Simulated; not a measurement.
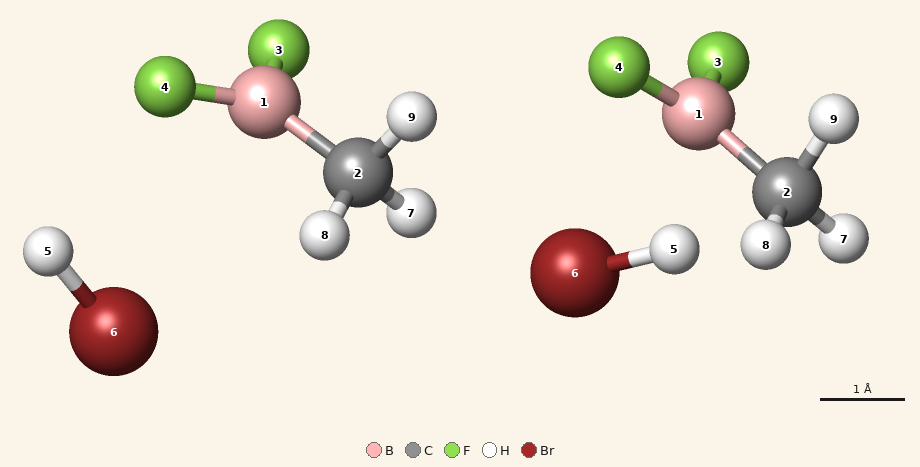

Two geometries of CH$_{4}$BBrF$_{2}$ (started from a transition state, displaced along its imaginary mode), drawn at one scale. One is the start of a relaxation, the other its converged end. The picture is a ball-and-stick view, seen at a tilt.

Computed with RKS PBE0-D4/def2-TZVP. Settings: force threshold 0.005 eV/Å; at most 200 steps.

Which of the two is the end point?

The left one is the relaxed one. The atom that moves furthest after the best rigid fit is H5 (2.00 Å). By element the largest moves are H 2.00 Å, Br 0.73 Å, C 0.45 Å, B 0.34 Å, F 0.30 Å. Among the contacts that change: B1–H5 1.658 → 3.176 Å, B1–Br6 2.586 → 3.492 Å, B1–F3 1.349 → 1.322 Å, B1–F4 1.350 → 1.329 Å. Bond angles that change, for instance: B1–C2–H9 90.1° → 108.9°, B1–C2–H8 120.0° → 112.1°, B1–C2–H7 119.3° → 111.6°. After 72 accepted moves (85 points after the start) the energy has fallen by 21.9 kcal/mol. Largest force component: 2 eV/Å at the start, 0.0044 eV/Å at the end. The line search rejected the trial steps at points 16, 21, 40, 41, 43, 52, 53, 58 and more of the run, counted from 0. The forces were under the threshold at step 22 (counted from 0), but the run went on from there.

Time and hardware: the PBE0-D4/def2-TZVP run behind this (9 atoms in its input) took 2.3 min of wall time on 8 threads of AMD EPYC 7R43. The command was `dft run in.yaml --threads 8 --pin off --events-out ev --progress --plain --max-ram 19148MiB`. The host was shared, and the program was a development build.
